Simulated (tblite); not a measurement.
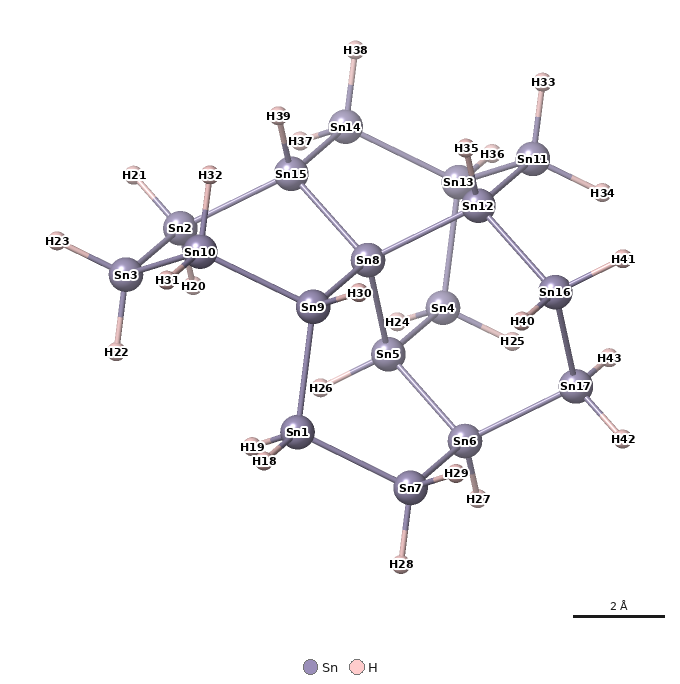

Fig. 1: The structure as given in the input (ball-and-stick view, seen at a tilt; atoms are numbered from 1 in the order of the input). Sticks mark near contacts.

**Geometry relaxation, with input and output: Sn₁₇H₂₆ (part 1 of 4)**

Sn₁₇H₂₆, computed with GFN1-xTB geometry optimisation, gas phase (tblite 0.8.0).

### The input
```
{"job": {"kind": "relax", "xc": "GFN1-xTB", "basis": "xTB"}, "charge": 0, "multiplicity": 1}
Sn    -1.702400     0.860700    -3.900500
Sn    -1.710500    -4.433100    -0.159400
Sn    -1.702100    -4.438000    -2.961300
Sn    -1.708000     0.866900     3.587800
Sn    -1.708300     0.861300     0.787500
Sn    -1.710600     3.511100    -0.155100
Sn    -1.707200     3.513300    -2.965600
Sn     0.590300    -0.459400    -0.151000
Sn     0.589600    -0.464200    -2.962700
Sn     0.584100    -3.112000    -3.897300
Sn     2.879000     0.861300     3.591900
Sn     2.878600     0.860500     0.784100
Sn     0.583500    -0.461400     4.535600
Sn     0.589100    -3.111800     3.591300
Sn     0.584700    -3.106100     0.784300
Sn     2.879200     3.512200    -0.146200
Sn     0.587300     4.838100     0.785000
H     -1.708400     0.859100    -5.619900
H     -3.112300     0.053500    -3.323100
H     -3.108900    -3.624000     0.423600
H     -1.709600    -6.053600     0.422400
H     -3.112600    -3.623400    -3.535800
H     -1.703900    -6.052800    -3.529000
H     -3.115900     0.047400     4.165800
H     -1.706800     2.486700     4.168200
H     -3.117800     0.050800     0.213300
H     -3.111000     4.324700     0.420200
H     -3.112300     4.323000    -3.534400
H     -0.302300     4.322800    -3.537600
H      1.992400     0.349200    -3.532200
H      0.590500    -3.110600    -5.620000
H      1.989400    -3.920700    -3.325400
H      4.284500     0.051800     4.165400
H      2.883200     2.482800     4.171000
H      4.286700     0.053500     0.207500
H      0.587400    -0.459900     6.247700
H     -0.818300    -3.921900     4.163200
H      1.992200    -3.919500     4.164700
H      1.992400    -3.925900     0.210700
H      2.876300     3.515000    -1.871300
H      4.285400     4.320100     0.424700
H      0.592800     6.452200     0.214500
H      0.591800     4.837200     2.500500
```

The first line tells a small driver script what to run in tblite; the rest is the geometry in Å.

Launched with:
```bash
OMP_NUM_THREADS=2 python <driver script> task.json out
```

### Log
```
step      E/eV     max force
  0   -1548.64612    0.629
  1   -1548.72003    0.485
  2   -1548.96104    0.479
  3   -1549.02511    0.474
  4   -1549.18045    0.289
  5   -1549.20023    0.194
  6   -1549.21159    0.197
  7   -1549.22633    0.205
  8   -1549.25009    0.305
  9   -1549.27462    0.369
 10   -1549.29759    0.370
 11   -1549.31908    0.303
 12   -1549.34103    0.243
 13   -1549.36120    0.216
 14   -1549.37632    0.274
 15   -1549.38699    0.248
 16   -1549.39686    0.198
 17   -1549.40855    0.261
 18   -1549.42337    0.290
 19   -1549.44287    0.302
 20   -1549.46811    0.377
 21   -1549.49702    0.371
 22   -1549.52351    0.279
 23   -1549.54261    0.289
 24   -1549.55445    0.228
 25   -1549.56323    0.173
 26   -1549.57100    0.151
 27   -1549.57737    0.153
 28   -1549.58253    0.126
 29   -1549.58704    0.137
 30   -1549.59185    0.141
 31   -1549.59829    0.181
 32   -1549.60845    0.238
 33   -1549.62392    0.255
 34   -1549.64239    0.286
 35   -1549.66032    0.317
 36   -1549.67696    0.291
 37   -1549.69071    0.244
 38   -1549.70179    0.200
 39   -1549.71077    0.152
 40   -1549.71933    0.170
 41   -1549.72948    0.202
 42   -1549.74248    0.218
 43   -1549.75715    0.211
 44   -1549.77159    0.280
 45   -1549.78432    0.324
 46   -1549.79709    0.273
 47   -1549.80773    0.191
 48   -1549.81579    0.128
 49   -1549.81956    0.115
 50   -1549.82293    0.114
 51   -1549.82591    0.126
 52   -1549.82896    0.141
 53   -1549.83178    0.136
 54   -1549.83476    0.114
 55   -1549.83776    0.091
 56   -1549.84044    0.102
 57   -1549.84257    0.080
 58   -1549.84417    0.058
 59   -1549.84535    0.061
 60   -1549.84631    0.055
 61   -1549.84731    0.068
 62   -1549.84857    0.082
 63   -1549.85014    0.087
 64   -1549.85172    0.096
 65   -1549.85295    0.084
 66   -1549.85386    0.054
 67   -1549.85464    0.045
 68   -1549.85535    0.050
 69   -1549.85602    0.052
 70   -1549.85679    0.063
 71   -1549.85789    0.089
 72   -1549.85944    0.110
 73   -1549.86123    0.106
 74   -1549.86280    0.072
 75   -1549.86399    0.064
 76   -1549.86498    0.054
 77   -1549.86596    0.052
 78   -1549.86695    0.064
 79   -1549.86793    0.063
 80   -1549.86894    0.064
 81   -1549.86994    0.047
 82   -1549.87091    0.054
 83   -1549.87189    0.065
 84   -1549.87304    0.070
 85   -1549.87446    0.085
 86   -1549.87613    0.077
 87   -1549.87787    0.076
 88   -1549.87946    0.070
 89   -1549.88075    0.060
 90   -1549.88165    0.050
 91   -1549.88231    0.042
 92   -1549.88297    0.048
 93   -1549.88378    0.060
 94   -1549.88473    0.066
 95   -1549.88575    0.061
 96   -1549.88687    0.065
 97   -1549.88819    0.069
 98   -1549.88960    0.064
 99   -1549.89080    0.060
100   -1549.89164    0.063
101   -1549.89234    0.057
102   -1549.89321    0.075
103   -1549.89437    0.089
104   -1549.89564    0.080
105   -1549.89672    0.067
106   -1549.89757    0.052
107   -1549.89823    0.048
108   -1549.89874    0.035
109   -1549.89914    0.033
110   -1549.89946    0.031
111   -1549.89980    0.033
112   -1549.90025    0.043
113   -1549.90086    0.060
114   -1549.90166    0.071
115   -1549.90260    0.064
116   -1549.90352    0.054
117   -1549.90420    0.040
118   -1549.90465    0.033
119   -1549.90500    0.036
120   -1549.90538    0.038
121   -1549.90581    0.044
122   -1549.90636    0.049
123   -1549.90707    0.056
124   -1549.90827    0.067
125   -1549.91031    0.105
126   -1549.91349    0.220
127   -1549.91772    0.270
128   -1549.92727    0.281
129   -1549.93776    0.325
130   -1549.95727    0.149
131   -1549.95469    0.176
132   -1549.96840    0.137
133   -1549.97221    0.145
134   -1549.98167    0.112
135   -1549.98923    0.109
136   -1549.99752    0.158
137   -1550.00543    0.174
138   -1550.01730    0.193
139   -1550.02894    0.226
140   -1550.03902    0.280
141   -1550.04964    0.217
142   -1550.06258    0.225
143   -1550.07453    0.183
144   -1550.08538    0.205
145   -1550.09948    0.223
146   -1550.11403    0.260
147   -1550.13131    0.279
148   -1550.15173    0.335
149   -1550.17874    0.401
150   -1550.20593    0.397
151   -1550.23991    0.369
152   -1550.26261    0.266
153   -1550.28194    0.259
154   -1550.29568    0.319
155   -1550.31729    0.260
156   -1550.33665    0.187
157   -1550.34693    0.152
158   -1550.35887    0.147
159   -1550.37004    0.165
160   -1550.38052    0.171
161   -1550.39096    0.199
162   -1550.40095    0.173
163   -1550.40991    0.141
164   -1550.41684    0.147
165   -1550.42234    0.132
166   -1550.42755    0.128
167   -1550.43343    0.139
168   -1550.43986    0.151
169   -1550.44568    0.119
170   -1550.45062    0.102
171   -1550.45536    0.100
172   -1550.46035    0.113
173   -1550.46509    0.124
174   -1550.46917    0.100
175   -1550.47290    0.091
176   -1550.47701    0.129
177   -1550.48190    0.161
178   -1550.48751    0.151
179   -1550.49362    0.146
180   -1550.50020    0.145
181   -1550.50714    0.138
182   -1550.51511    0.221
183   -1550.52484    0.240
184   -1550.53852    0.250
185   -1550.55432    0.282
186   -1550.57049    0.281
187   -1550.58409    0.286
188   -1550.59419    0.244
189   -1550.60627    0.229
190   -1550.62595    0.239
191   -1550.65095    0.214
192   -1550.67045    0.280
193   -1550.68535    0.220
194   -1550.69795    0.180
195   -1550.70841    0.192
196   -1550.72177    0.295
197   -1550.73994    0.306
198   -1550.76290    0.297
199   -1550.79358    0.372
200   -1550.82808    0.357
201   -1550.87157    0.361
202   -1550.91286    0.403
203   -1550.96286    0.552
204   -1551.00786    0.634
205   -1551.07933    0.643
206   -1551.14072    0.534
207   -1551.20891    0.389
208   -1551.25424    0.343
209   -1551.29337    0.293
210   -1551.31467    0.247
211   -1551.33558    0.276
212   -1551.35716    0.305
213   -1551.37903    0.260
214   -1551.40028    0.184
215   -1551.41711    0.226
216   -1551.43170    0.218
217   -1551.44894    0.201
218   -1551.46615    0.196
219   -1551.48065    0.168
220   -1551.49467    0.212
221   -1551.50732    0.220
222   -1551.51968    0.207
223   -1551.53289    0.205
224   -1551.54810    0.205
225   -1551.56598    0.239
226   -1551.58524    0.244
227   -1551.60260    0.236
228   -1551.61640    0.206
229   -1551.62833    0.181
230   -1551.63959    0.179
231   -1551.65007    0.176
232   -1551.66053    0.173
233   -1551.67160    0.177
234   -1551.68581    0.194
235   -1551.70124    0.237
236   -1551.71866    0.235
237   -1551.73411    0.259
238   -1551.75292    0.218
239   -1551.77090    0.287
240   -1551.79902    0.416
241   -1551.80390    0.496
242   -1551.83412    0.523
243   -1551.87112    0.393
244   -1551.92086    0.357
245   -1551.96962    0.513
246   -1552.01359    0.440
247   -1552.04499    0.329
248   -1552.07936    0.178
249   -1552.09087    0.206
250   -1552.10510    0.188
251   -1552.12015    0.191
252   -1552.13037    0.163
253   -1552.14655    0.214
254   -1552.15955    0.222
255   -1552.17067    0.178
256   -1552.17957    0.141
257   -1552.18779    0.127
258   -1552.19564    0.141
259   -1552.20255    0.114
260   -1552.20768    0.105
261   -1552.21125    0.091
262   -1552.21410    0.078
263   -1552.21686    0.080
264   -1552.21991    0.086
265   -1552.22333    0.109
266   -1552.22688    0.093
267   -1552.23021    0.080
268   -1552.23302    0.078
269   -1552.23532    0.080
270   -1552.23745    0.071
271   -1552.23966    0.072
272   -1552.24198    0.072
273   -1552.24442    0.087
274   -1552.24682    0.072
275   -1552.24920    0.079
276   -1552.25151    0.074
277   -1552.25364    0.070
278   -1552.25548    0.068
279   -1552.25702    0.063
280   -1552.25843    0.061
281   -1552.25976    0.049
282   -1552.26099    0.063
283   -1552.26210    0.078
284   -1552.26317    0.070
285   -1552.26431    0.055
286   -1552.26560    0.057
287   -1552.26698    0.060
288   -1552.26827    0.054
289   -1552.26940    0.052
290   -1552.27035    0.053
291   -1552.27112    0.041
292   -1552.27177    0.037
293   -1552.27242    0.042
294   -1552.27316    0.053
295   -1552.27409    0.061
296   -1552.27524    0.059
297   -1552.27656    0.054
298   -1552.27793    0.055
299   -1552.27918    0.046
300   -1552.28019    0.057
301   -1552.28100    0.057
302   -1552.28178    0.048
303   -1552.28270    0.050
304   -1552.28386    0.059
305   -1552.28525    0.077
306   -1552.28679    0.092
307   -1552.28828    0.073
308   -1552.28960    0.054
309   -1552.29070    0.058
310   -1552.29194    0.065
311   -1552.29365    0.076
312   -1552.29640    0.084
313   -1552.30017    0.120
314   -1552.30444    0.167
315   -1552.30834    0.154
316   -1552.31209    0.098
317   -1552.31426    0.116
318   -1552.31664    0.136
319   -1552.31987    0.112
320   -1552.32346    0.077
321   -1552.32626    0.094
322   -1552.33069    0.103
323   -1552.33591    0.113
324   -1552.34209    0.131
325   -1552.34851    0.137
326   -1552.35528    0.181
327   -1552.36226    0.207
328   -1552.37217    0.284
329   -1552.38436    0.246
330   -1552.39812    0.222
331   -1552.41081    0.200
332   -1552.42365    0.199
333   -1552.43873    0.259
334   -1552.44472    0.182
335   -1552.44307    0.332
336   -1552.46552    0.153
337   -1552.47356    0.124
338   -1552.48291    0.165
339   -1552.49146    0.229
340   -1552.50030    0.187
341   -1552.51040    0.167
342   -1552.52120    0.152
343   -1552.53089    0.177
344   -1552.53647    0.136
345   -1552.54011    0.101
346   -1552.54332    0.098
347   -1552.54755    0.110
348   -1552.55294    0.154
349   -1552.55952    0.174
350   -1552.56671    0.147
351   -1552.57448    0.140
352   -1552.58305    0.179
353   -1552.59161    0.214
354   -1552.59911    0.178
355   -1552.60557    0.118
356   -1552.61267    0.127
357   -1552.62119    0.132
358   -1552.63039    0.174
359   -1552.63855    0.160
360   -1552.64554    0.154
361   -1552.65160    0.146
362   -1552.65682    0.109
363   -1552.66086    0.100
364   -1552.66403    0.118
365   -1552.66682    0.089
366   -1552.66981    0.095
367   -1552.67288    0.103
368   -1552.67604    0.088
369   -1552.67941    0.093
370   -1552.68347    0.099
371   -1552.68812    0.134
372   -1552.69285    0.139
373   -1552.69700    0.118
374   -1552.70045    0.081
375   -1552.70340    0.102
376   -1552.70612    0.100
377   -1552.70866    0.088
378   -1552.71107    0.097
379   -1552.71322    0.079
380   -1552.71507    0.092
381   -1552.71681    0.093
382   -1552.71871    0.082
383   -1552.72097    0.067
384   -1552.72351    0.076
385   -1552.72560    0.072
386   -1552.72751    0.068
387   -1552.72944    0.067
388   -1552.73110    0.063
389   -1552.73252    0.078
390   -1552.73377    0.056
391   -1552.73509    0.059
392   -1552.73628    0.040
393   -1552.73730    0.050
394   -1552.73832    0.059
395   -1552.73956    0.062
396   -1552.74093    0.061
397   -1552.74210    0.052
398   -1552.74298    0.045
399   -1552.74384    0.053
400   -1552.74485    0.080
401   -1552.74592    0.065
402   -1552.74688    0.062
403   -1552.74765    0.050
404   -1552.74835    0.046
405   -1552.74902    0.046
406   -1552.74961    0.035
407   -1552.75005    0.034
408   -1552.75041    0.027
409   -1552.75078    0.032
410   -1552.75119    0.035
411   -1552.75168    0.044
412   -1552.75228    0.040
413   -1552.75293    0.039
414   -1552.75356    0.041
415   -1552.75410    0.051
416   -1552.75453    0.043
417   -1552.75489    0.035
418   -1552.75517    0.024
419   -1552.75541    0.026
420   -1552.75565    0.027
421   -1552.75594    0.036
422   -1552.75628    0.035
423   -1552.75662    0.035
424   -1552.75692    0.033
425   -1552.75717    0.025
426   -1552.75739    0.027
427   -1552.75762    0.025
428   -1552.75788    0.037
429   -1552.75816    0.041
430   -1552.75844    0.033
431   -1552.75869    0.037
432   -1552.75891    0.031
433   -1552.75913    0.023
434   -1552.75937    0.025
435   -1552.75964    0.035
436   -1552.75996    0.042
437   -1552.76034    0.039
438   -1552.76076    0.033
439   -1552.76114    0.026
440   -1552.76142    0.027
441   -1552.76165    0.028
442   -1552.76188    0.020
```

### Trajectory as extended XYZ (Å, eV, eV/Å), 19 of the 24 frames kept, from step=0 to step=442
```
43
Properties=species:S:1:pos:R:3:forces:R:3 step=0 energy=-1548.64612
Sn   -1.7024    0.8607   -3.9005    0.5060   0.3450   0.1420
Sn   -1.7105   -4.4331   -0.1594    0.4630   0.0570  -0.2970
Sn   -1.7021   -4.4380   -2.9613    0.1810   0.1610   0.2410
Sn   -1.7080    0.8669    3.5878    0.1990  -0.3750  -0.0840
Sn   -1.7083    0.8613    0.7875    0.1820   0.2750   0.0480
Sn   -1.7106    3.5111   -0.1551    0.2720  -0.0390  -0.1560
Sn   -1.7072    3.5133   -2.9656   -0.2460  -0.3710   0.3380
Sn    0.5903   -0.4594   -0.1510    0.1360  -0.1170  -0.1860
Sn    0.5896   -0.4642   -2.9627   -0.3310  -0.2660   0.1530
Sn    0.5841   -3.1120   -3.8973   -0.2820   0.2790   0.1030
Sn    2.8790    0.8613    3.5919   -0.2470  -0.2630  -0.2050
Sn    2.8786    0.8605    0.7841   -0.1560   0.2780   0.0980
Sn    0.5835   -0.4614    4.5356    0.0060  -0.0010  -0.2510
Sn    0.5891   -3.1118    3.5913    0.0910   0.4030  -0.2000
Sn    0.5847   -3.1061    0.7843   -0.3880   0.0350   0.1750
Sn    2.8792    3.5122   -0.1462   -0.2030  -0.2050   0.2840
Sn    0.5873    4.8381    0.7850   -0.1210  -0.4130  -0.3550
H    -1.7084    0.8591   -5.6199   -0.2930  -0.1470   0.1370
H    -3.1123    0.0535   -3.3231    0.1620   0.0910  -0.3300
H    -3.1089   -3.6240    0.4236    0.0790  -0.2970   0.0700
H    -1.7096   -6.0536    0.4224   -0.2800   0.2150   0.0510
H    -3.1126   -3.6234   -3.5358    0.1910  -0.3300  -0.0680
H    -1.7039   -6.0528   -3.5290   -0.2440   0.1160  -0.1220
H    -3.1159    0.0474    4.1658    0.0950   0.3740   0.0940
H    -1.7068    2.4867    4.1682   -0.2590  -0.2030   0.0550
H    -3.1178    0.0508    0.2133    0.0230  -0.0180   0.0270
H    -3.1110    4.3247    0.4202   -0.0670   0.0480   0.0170
H    -3.1123    4.3230   -3.5344    0.2790   0.1580  -0.1490
H    -0.3023    4.3228   -3.5376   -0.3100   0.0530  -0.0930
H     1.9924    0.3492   -3.5322   -0.0080   0.0470  -0.0710
H     0.5905   -3.1106   -5.6200    0.2390  -0.1900   0.1800
H     1.9894   -3.9207   -3.3254   -0.1020  -0.0260  -0.3190
H     4.2845    0.0518    4.1654   -0.0350   0.3240   0.1160
H     2.8832    2.4828    4.1710    0.2500  -0.2140   0.0600
H     4.2867    0.0535    0.2075    0.0100  -0.0080   0.0120
H     0.5874   -0.4599    6.2477   -0.0060   0.0100   0.1950
H    -0.8183   -3.9219    4.1632    0.3210  -0.1170   0.0690
H     1.9922   -3.9195    4.1647   -0.2750  -0.1590   0.1390
H     1.9924   -3.9259    0.2107   -0.0730  -0.0040   0.0200
H     2.8763    3.5150   -1.8713    0.1990   0.1910   0.2420
H     4.2854    4.3201    0.4247   -0.0420   0.0110  -0.3310
H     0.5928    6.4522    0.2145    0.0180   0.0220   0.3050
H     0.5918    4.8372    2.5005    0.0660   0.2710  -0.1510
```

Time and hardware: the GFN1-xTB geometry optimisation behind this (43 atoms in its input) took 54 s (wall time) on 2 threads of Arm Neoverse N1, with a peak memory of 0.17 GiB. The host was shared, so the time is rough.
